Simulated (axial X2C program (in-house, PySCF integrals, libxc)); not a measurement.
## FrP⁻: relativistic diatomic calculation

FrP⁻, single determinant with Ω = 3/2. Computed at this level: PBE0, two-component X2C with atomic mean-field Coulomb and Gaunt terms, Fr dyall-acv3z, P dyall-av3z (cores contracted) (axial X2C program (in-house, PySCF integrals, libxc)).

## Output
```
two-component X2C + atomic mean field  PBE0
basis functions 252  fitting functions 1299  grid points 5087
iter        total energy     max residual
   1     -24622.596083114     7.18e-05
   2     -24622.596083117     7.08e-06
converged
one-electron -33921.39896997  Coulomb 9590.39526884  exact exchange -113.77209967  xc functional -348.43016528  nuclear repulsion 195.63066863  atomic mean-field constant -25.02078566
```

## The points of the curve

| R (Å) | E (hartree) | dipole (D; origin at the first atom, positive when the second is positive) | highest filled (eV) | lowest empty (eV) |
| --- | --- | --- | --- | --- |
| 3.318 | −24622.594872 | −1.82 | 0.32 | 0.96 |
| 3.424 | −24622.595871 | −2.61 | 0.30 | 0.97 |
| 3.530 | −24622.596083 | −3.38 | 0.27 | 0.98 |
| 3.654 | −24622.595621 | −4.28 | 0.25 | 0.99 |
| 3.777 | −24622.594634 | −5.15 | 0.22 | 1.00 |

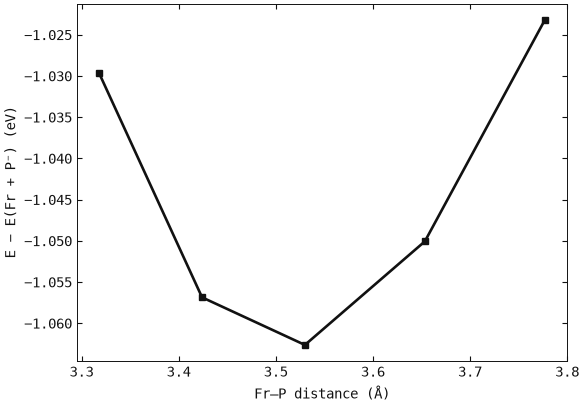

*Energy at 5 bond lengths, for one set of occupations held fixed; the line joins the points.*

A polynomial of degree 3 through 5 points gives rₑ = 3.511 Å, ωₑ = 120.9 cm⁻¹ and Bₑ = 0.05028 cm⁻¹. The minimum lies 1.06 eV below Fr + P⁻, each computed as one determinant at the same level.

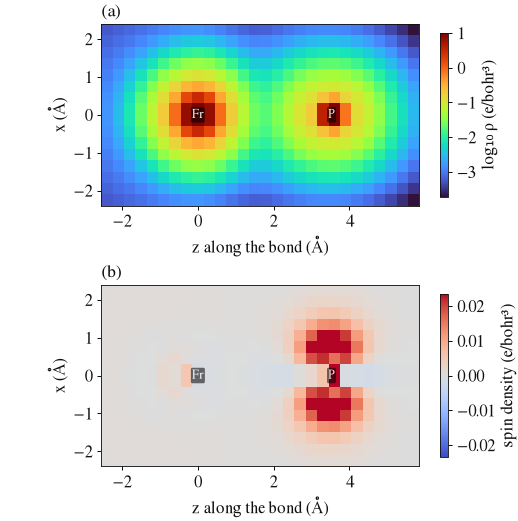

*(a) electron density on a logarithmic scale; (b) spin density, in a plane that holds the axis, at 3.53 Å, on points 0.3 Å apart (one half computed, the other mirrored); the structure near the nuclei is finer than these points.*

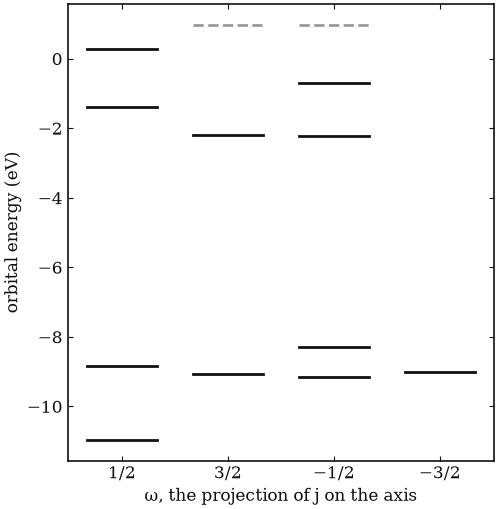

*Orbital energies near the frontier at 3.53 Å, filled (solid) and empty (dashed).*

The highest filled spinor (1/2; 71 % Fr s, 22 % Fr p) lies at 0.27 eV, the lowest empty one (−1/2; 100 % Fr p) at 0.98 eV. A filled level above zero is held only by the finite basis .

## Input
```
{"zs": [87, 15], "q": -1, "bas": ["dyall-acv3z", "dyall-av3z"], "levels": ["PBE0", "HF", "PBE"], "cc": true, "r0": 3.2, "thr": -2.0, "nmax": 90, "npts": 10, "nst": 2, "ntry": 6}
```

The line is the task of a batch: nuclear charges, charge, bases, the levels to run, a first guess of the distance and further settings. This report covers PBE0 with spin-orbit coupling. The log is that of the reference distance 3.53 Å, started from orbitals converged before.

The run was one of a batch that the task file lists, launched with:
```bash
python <driver script> task.json out
```

## Summary

- outcome: converged; a filled level lies above zero
- bond length rₑ: 3.511 Å
- ωₑ: 120.9 cm⁻¹
- energy at the minimum: −24622.59609 hartree
- depth below the fragments: 1.06 eV
- hardware: 1 thread of INTEL XEON PLATINUM @ 2.30GHz (Emerald Rapids), 24 GiB of memory available, shared host
- wall time: 12 s
- peak memory: 1.1 GiB

## Remarks

The highest filled level (PBE0, up to 0.32 eV) lies above zero. That is common for anions, where the functional's self-interaction leaves the outer electrons unbound; only the finite basis holds them, so such levels depend on it. Limits: 5 of the 10 points asked for were kept.
